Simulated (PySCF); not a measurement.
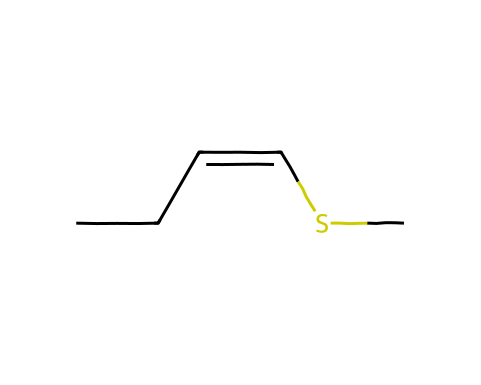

Source: calculation with PySCF.

2D structure.

Q: Transcribe the drawing into SMILES.

A: CC/C=C\SC

Q: What is the molecular formula?

A: C5H10S.

Q: An optimisation with PBE0-D3(BJ)/def2-SVP gave a structure of which point group?

A: C1. Other conformers may differ.

Timing: the PBE0-D3(BJ)/def2-SVP geometry optimisation behind this (16 atoms in its input) took 63 s of wall time on one thread (processor not recorded).
